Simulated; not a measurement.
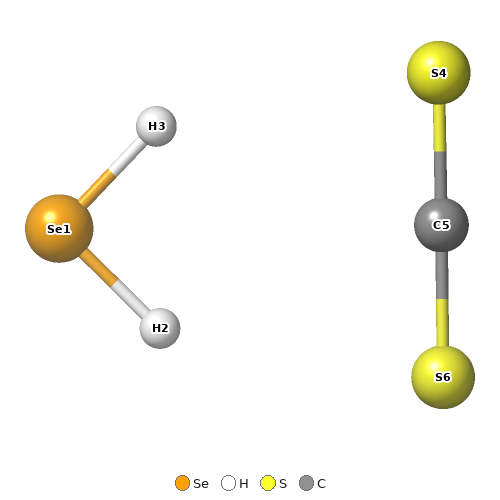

The system is the pair H₂Se···CS₂; the picture shows the reference structure. 
- The turn is about an axis along (−0.46, −0.89, −0.00) in the frame of the relaxed pair, normal to the line between the partners.
- First axis: distance S6···Se1. Second axis: turn of Se1, H2, H3 about S6.
- Grid: 11 × 11 points. At 28 points there is no value (left out of the scan, as a rule where atoms come close).
- Points are written as (first, second).
- Energies: eV, counted from the two partners far apart, frozen as in the relaxed pair, each in its own basis (no counterpoise correction).
- Energies and slopes of some neighbouring points disagree (a jump in structure or state, or too coarse a mesh). The restricted reference is unstable at some or all points, so the energies there are unreliable.
- All numbers below come from an electronic-structure code, RHF-MP2, frozen core/def2-SVPD.

Its coordinates:

```tsv
atom	x (Å)	y (Å)	z (Å)
Se	-0.2739	0.1476	-2.2930
H	-1.0669	0.5572	-1.1377
H	0.7662	-0.3915	-1.4219
S	1.5683	-0.8263	1.4054
C	0.1921	-0.1045	1.6215
S	-1.1858	0.6175	1.8257
```

Range: distance S6···Se1 from 3.565 to 5.565 Å; turn of Se1, H2, H3 about S6 from −90 to 90°.

**What will the energy surface look like?**

The lowest grid point is at (4.323 Å, 0°), −0.14 eV from the two partners far apart, frozen as in the relaxed pair, each in its own basis (no counterpoise correction). Some other grid points that lie below all their computed neighbours, which need not make them true minima: (5.291 Å, 18°) (0.044 eV higher). The highest grid point, (4.544 Å, 54°), lies 18.27 eV above the lowest.

| turn of Se1, H2, H3 about S6 ↓, distance S6···Se1 → | 3.565 | 3.645 | 3.776 | 3.936 | 4.120 | 4.323 | 4.544 | 4.779 | 5.029 | 5.291 | 5.565 |
| --- | --- | --- | --- | --- | --- | --- | --- | --- | --- | --- | --- |
| 90 | – | – | – | – | – | – | – | – | 9.77 | 4.32 | 1.91 |
| 72 | – | – | – | – | – | – | – | – | – | – | 5.91 |
| 54 | – | – | – | – | – | – | 18.13 | 12.97 | 7.39 | 3.87 | 1.84 |
| 36 | – | – | – | – | 12.44 | 6.84 | 3.87 | 2.14 | 1.08 | 0.46 | 0.13 |
| 18 | 2.61 | 2.11 | 1.47 | 0.92 | 0.51 | 0.22 | 0.04 | −0.05 | −0.09 | −0.10 | −0.09 |
| 0 | 0.14 | 0.06 | −0.04 | −0.11 | −0.14 | −0.14 | −0.13 | −0.11 | −0.09 | −0.07 | −0.05 |
| −18 | 0.00 | −0.04 | −0.08 | −0.11 | −0.11 | −0.10 | −0.09 | −0.07 | −0.06 | −0.04 | −0.03 |
| −36 | 0.04 | 0.00 | −0.05 | −0.07 | −0.08 | −0.08 | −0.07 | −0.06 | −0.05 | −0.04 | −0.03 |
| −54 | 0.06 | 0.02 | −0.03 | −0.05 | −0.07 | −0.07 | −0.06 | −0.05 | −0.04 | −0.03 | −0.02 |
| −72 | 0.06 | 0.02 | −0.02 | −0.05 | −0.06 | −0.06 | −0.06 | −0.05 | −0.04 | −0.03 | −0.02 |
| −90 | 0.05 | 0.01 | −0.03 | −0.05 | −0.06 | −0.06 | −0.06 | −0.05 | −0.04 | −0.03 | −0.02 |

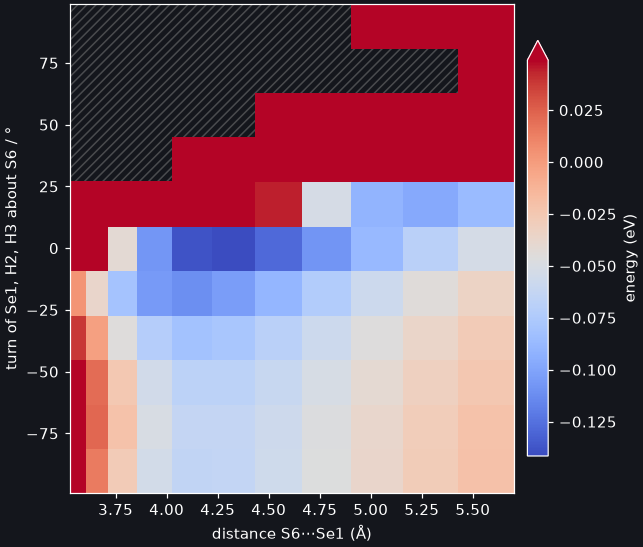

Drawn: one coloured cell a grid point, one colour for all values above the top of the scale, hatched blanks where no value was computed.

Each point was launched as `dft run input.yaml --threads 1 --pin off --max-ram 2560MiB --backend cpu --events-out ev --progress --plain --runs-dir out`. Time for the 93 points that were run: 23 min on 1 thread of Arm Neoverse V2 (shared host).
